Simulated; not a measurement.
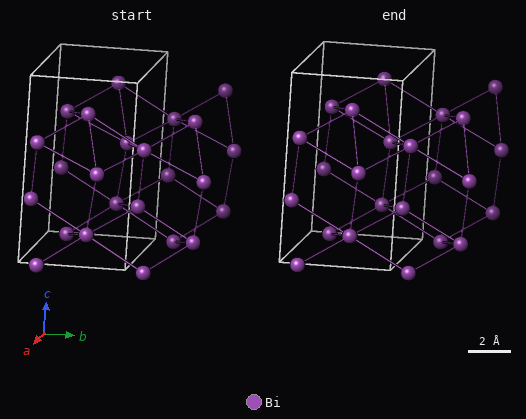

The structure of a crystal of Bi (a generated structure, set up in P1) (coarse preliminary run) before (left) and after (right) a relaxation, at one scale.

The picture is a ball-and-stick view of the cell of the calculation, reduced to other axes, repeated 2 × 2 × 1 with one cell outlined, seen from a free direction. Lengths and directions refer to the drawn axes.

Computed with DFT PBE, scalar-relativistic, plane waves, PAW.

The input:
```yaml
crystal:
  lattice:
    - [-3.8148332839, -0.0836809323, -3.8094829516]
    - [-3.9097173707, -3.7474222054, 0.0112031546]
    - [-7.6675723956, 3.584356705, 3.9310697117]
  atoms:
    - { symbol: Bi, position: [0.6288312997, 0.6040904163, 0.1383643109] }
    - { symbol: Bi, position: [0.1074519047, 0.1333117158, 0.6119702752] }
    - { symbol: Bi, position: [0.8646814476, 0.8925447532, 0.3703583462] }
    - { symbol: Bi, position: [0.3900520251, 0.3656810988, 0.8727187178] }
    - { symbol: Bi, position: [0.2605297381, 0.2386465127, 0.2668732826] }
    - { symbol: Bi, position: [0.7484535847, 0.7657255032, 0.7397150671] }
basis:
  ecutwfc: 420
kpoints:
  mp_grid: { grid: [6, 6, 6] }
hamiltonian:
  xc: pbe
scf:
  occupations: { method: gaussian, width: 0.2 }
  lower_state_search: "off"
output:
  forces: true
  stress: true
  eigenvalues: true
relax:
  adjacent_minimum: "off"
  f_tol: 0.025
  max_steps: 60
  cell: { stress_tol: 0.25 }
```

Run as
```bash
dft run input.yaml --threads 1 --pin off --max-ram 2560MiB --backend cpu --events-out ev --progress --plain --runs-dir out
```

> What changed between the two?

The run was cut off at its time limit before the relaxation converged, so the last structure is only a point on the way. After 1 geometry step the energy has fallen by 39.6 meV per atom. Largest force component: 0.73 eV/Å at the start, 0.066 eV/Å at the end. Pressure: 2.25 GPa at the start and −0.88 GPa at the end. Bi5 moves most relative to the cell: 0.14 Å along [1 2 3]. The volume changes by +6.3 %, with a 5.294 → 5.381 Å (+1.6 %), b 5.392 → 5.598 Å (+3.8 %), c 9.124 → 9.252 Å (+1.4 %), α 91.4° → 91.5°, β 103.8° → 103.3°, γ 119.1° → 120.0°. Some distances before and after: Bi2–Bi5 3.031 → 3.353 Å, Bi3–Bi5 3.044 → 3.338 Å, Bi1–Bi3 3.480 → 3.648 Å, Bi3–Bi6 3.231 → 3.382 Å. Bond angles that change, for instance: Bi5–Bi3–Bi5 111.5° → 107.2°, Bi5–Bi3–Bi6 105.1° → 108.9°, Bi5–Bi3–Bi6 108.4° → 112.1°. The space group stays P1 (No. 1). The run took 9.5 min on 1 thread of Intel(R) Xeon(R) Processor @ 2.50GHz (Skylake/Cascade Lake) (shared host), peak memory 1.1 GiB.
